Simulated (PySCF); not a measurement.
**C₅H₁₃FOSi₂ (SMILES FCC1(OC[SiH3])C[SiH2]C1): density, localisation and related maps**

The calculation's input:

```
{"job": {"kind": "nmr", "xc": "PBE0", "basis": "pcSseg-1"}, "charge": 0, "multiplicity": 1}
F      0.736301     2.168542     0.923330
C      0.996100     1.638204    -0.319107
C      0.552642     0.177821    -0.442105
O     -0.838257     0.050270    -0.632393
C     -1.672930     0.560020     0.400119
Si    -3.341229    -0.308767     0.120653
C      1.278866    -0.478196    -1.637233
Si     2.451072    -1.410058    -0.452189
C      1.133106    -0.679073     0.714631
H      0.472395     2.262938    -1.049996
H      2.078356     1.710921    -0.461550
H     -1.253347     0.327135     1.384299
H     -1.742444     1.651948     0.332571
H     -4.300545     0.184429     1.112939
H     -3.141604    -1.749739     0.284366
H     -3.803962    -0.017271    -1.234536
H      0.580225    -1.121662    -2.166945
H      1.677249     0.236414    -2.353352
H      3.782385    -0.812871    -0.334580
H      2.508920    -2.863989    -0.571907
H      0.396072    -1.409169     1.045545
H      1.440216    -0.098464     1.581183
```

Run with:

```sh
OMP_NUM_THREADS=1 python probes_run.py task.json out
```

Geometry: GFN2-xTB.

Level of theory: PBE0/pcSseg-1, SCF density, gas phase, non-relativistic (PySCF).

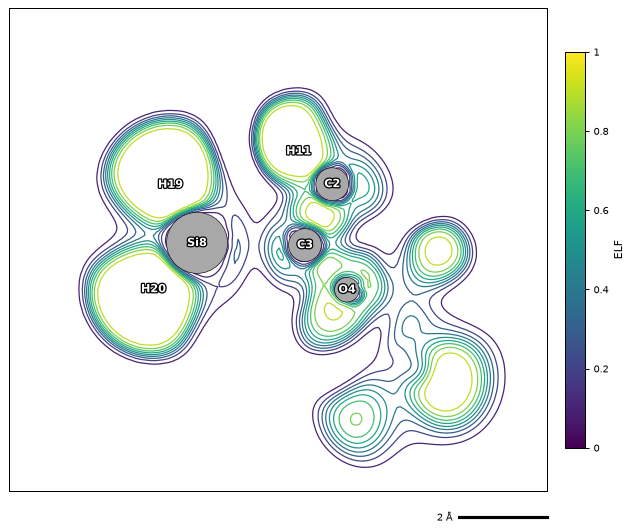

Figure 1. Electron localisation function on the plane of atoms H19, Si8 and H20. Grey discs cover the atomic cores.

Interpret the plot.

Answer. The plane passes through C, O, Si and H nuclei.
C–O (1.41 Å): the ELF peaks at about 0.90 between the atoms: a shared but strongly polarised pair.
C–C (1.53 Å): the ELF peaks at about 0.95 between the atoms; a covalent bond.
C–H (1.09 Å): the ELF climbs to about 1 towards the hydrogen, as it does in any bond to H (an ordinary covalent bond to hydrogen).
Si–H (1.46 Å): the ELF climbs to about 1 towards the hydrogen.
The ELF also peaks beside O4, away from the bonds: lone-pair regions.

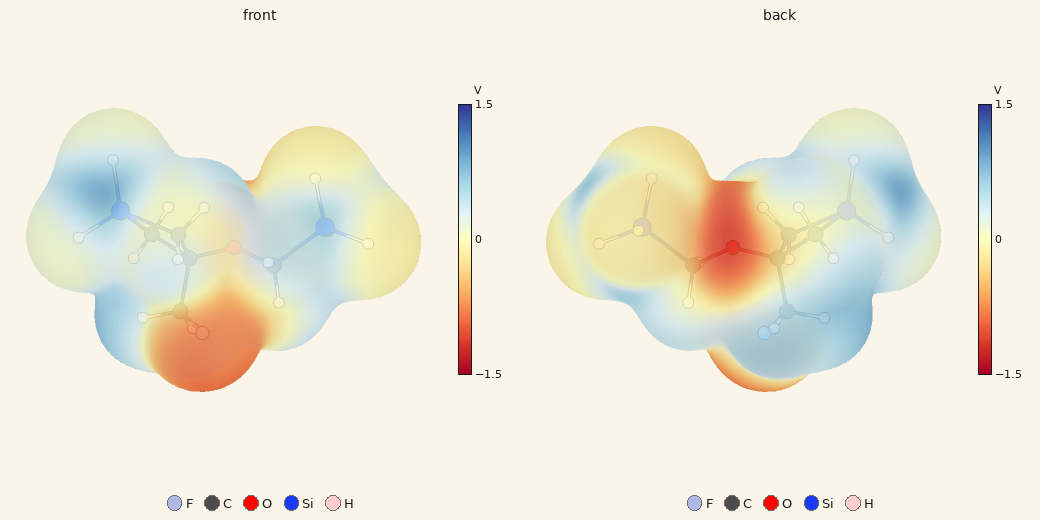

Figure 2. The molecular electrostatic potential painted on the density surface at 0.001 e/bohr³, seen from the front and from behind; the colour scale runs from red (negative) to blue (positive).

Which sites attract a positive test charge, and which a negative one?

Answer. A positive charge is drawn to the negative regions and a negative charge to the positive ones. The most negative region (about −1.1 V) lies over O4, the most positive (about +0.9 V) over Si8. O4 is a likely acceptor of a hydrogen bond.

Cost: the PBE0/pcSseg-1 NMR shielding run behind this (22 atoms in its input) took 2 min of wall time on one thread of Arm Neoverse N1, with a peak memory of 1 GiB. The host was shared with other jobs, which can slow a run.
